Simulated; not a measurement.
Consider IrO2 (1T sheet).

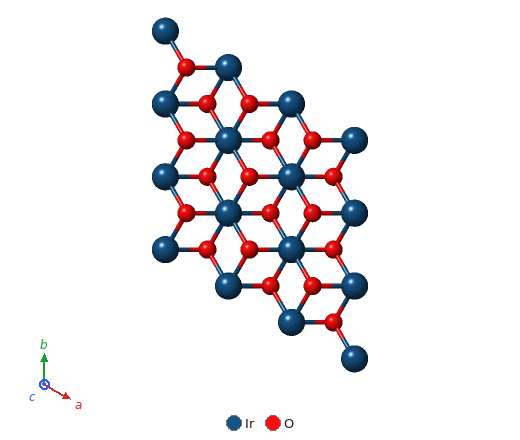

The structure (iridium blue, oxygen red). 3×3×1 cells are drawn. Some periodic images of atoms are drawn too.

The cell holds 3 atoms: 1 Ir and 2 O. Cell: a = 3.148 Å, b = 3.148 Å, c = 28.793 Å, α = 90.0°, β = 90.0°, γ = 120.0°. Vacuum lies along c.

```xyz
3
Lattice="0.0000 2.2259 2.2259 2.2259 -2.2259 0.0000 16.6236 16.6236 -16.6236" Properties=species:S:1:pos:R:3
Ir    5.3395    5.3395   -5.3395
O     7.3377    5.1118   -5.1118
O     5.5672    5.5672   -3.3412
```

The structure was relaxed with PBE. The structure was generated from a model, not taken from a measurement. The runs that relaxed it are not among those shown. The program's search for lower electronic states was switched off, so nothing shows that the state found is the lowest. Spin-orbit coupling is left out unless a run names it. PAW set soft_2, made with PBE.

A constrained-RPA run (non-magnetic PBE; Ir t2g, bands v3 to v1, 6×6×1 mesh, medium accuracy) builds 3 functions on bands 2.5 eV wide, with 5.0 electrons in the window. The bare on-site interaction is 11.6 eV and the bare J 0.42 eV.

**Question.** Estimate U, U′ and J.

On the Ir t2g shell, U = 3.77 eV (32 % of the bare value), U′ = 3.12 eV, J = 0.29 eV.

The parent state is non-magnetic and the interaction static (zero frequency); U depends on the window and the orbitals, so it belongs to this model alone. Spin-orbit coupling, which is strong for atoms this heavy, is left out.

Cost of the run (SCF and constrained RPA, PBE, IrO2, 3 atoms, k-mesh 12×12×1, cutoff 420 eV, screening k-mesh 6×6×1): 57 s of wall time on 4 threads of Arm Neoverse V1, shared host.

[Paths, hosts, dates, memory and timing lines, banners, echoed tables and standing remarks are left out of the program output.]

[Logs are printed without paths, hosts, clocks, repeated set-up lines and the standing remarks that a program may print on its own settings, such as how far it seeks lower states.]

[Runs of the session that timed out or met a known fault of the program may be left out.]

[Hosts, paths, dates, database ids (printed as entryN), source tags and the programs' standing remarks are cut or masked in the printed files.]
